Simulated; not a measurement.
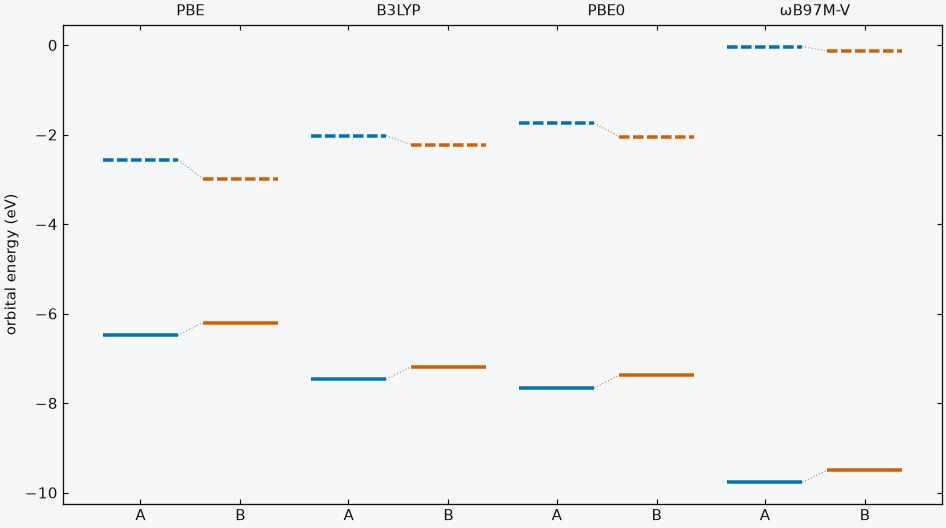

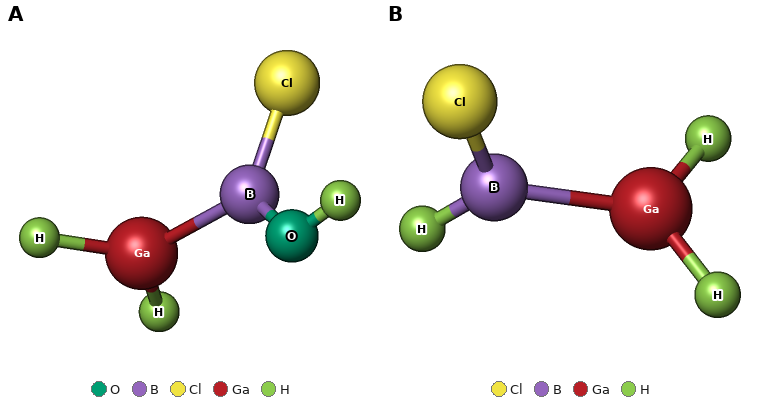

One change: A, GaBH₃OCl (SMILES O[B](Cl)[GaH2]), becomes B, GaBH₃Cl (SMILES Cl[BH][GaH2]). OH on B is replaced by H. HOMO (solid) and LUMO (dashed) computed in def2-TZVPP at PBE0-D4/def2-TZVP geometries, both minima by their frequencies, gas phase.

What does the change do to HOMO and LUMO?

Answer. PBE: the HOMO rises by 0.28 eV, the LUMO falls by 0.43 eV, and the separation goes from 3.93 to 3.22 eV. B3LYP: the HOMO rises by 0.27 eV, the LUMO falls by 0.20 eV, and the separation goes from 5.44 to 4.97 eV. PBE0: the HOMO rises by 0.28 eV, the LUMO falls by 0.30 eV, and the separation goes from 5.91 to 5.34 eV. ωB97M-V: the HOMO rises by 0.26 eV, the LUMO falls by 0.10 eV, and the separation goes from 9.73 to 9.37 eV.

Do the functionals agree on the effect?

Answer. They agree on the direction for both levels; the HOMO shift lies between 0.26 and 0.28 eV and the LUMO shift between −0.43 and −0.10 eV, while the separations themselves differ by up to 6.2 eV between functionals.
